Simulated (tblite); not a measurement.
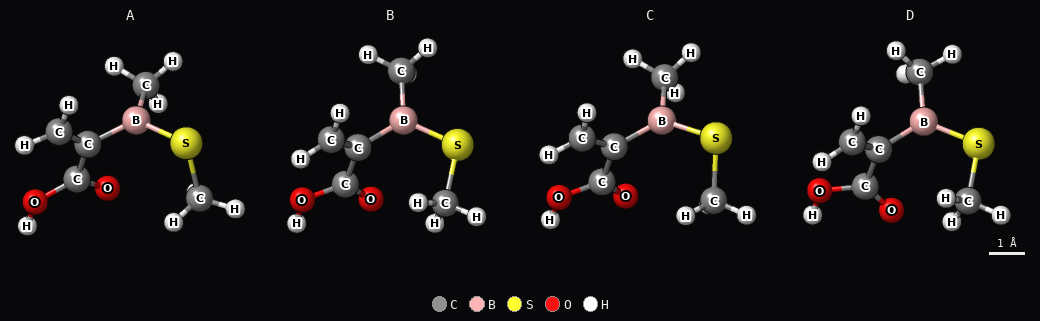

4 geometries from one relaxation of C5H9BO2S, in shuffled order. A ball-and-stick model, seen face on.

Method: tblite, GFN2-xTB geometry optimisation, gas phase. 

Put them in the order of the run, from the start to the converged end.

A, C, B, D. They are steps 0, 25, 48, 139, at +129.6 kJ/mol, +35.4 kJ/mol, +2.41 kJ/mol relative to the last. The energy falls by 129.6 kJ/mol in 139 geometry steps. The largest moves after the best rigid fit, 1.29 Å, are those of H atoms. By element the largest moves are H 1.29 Å, S 1.19 Å, O 0.66 Å, B 0.58 Å, C 0.50 Å. Some distances before and after: B–S 1.872 → 1.764 Å, C–O 1.388 → 1.341 Å, C–O 1.254 → 1.208 Å, H–O 1.009 → 0.970 Å. Among the angles between lasting bonds that change: C–O–H 123.8° → 110.0°, C–C–O 123.5° → 113.1°, C–C–O 116.6° → 125.1°. Among other motions, groups turn about B–S by about 75°, C–C by about 35°, B–C by about 25°.

Timing: the GFN2-xTB geometry optimisation behind this (18 atoms in its input) needed 1.2 s on one thread of Arm Neoverse V1, with a peak memory of 0.18 GiB. The host was shared, so the time is rough.
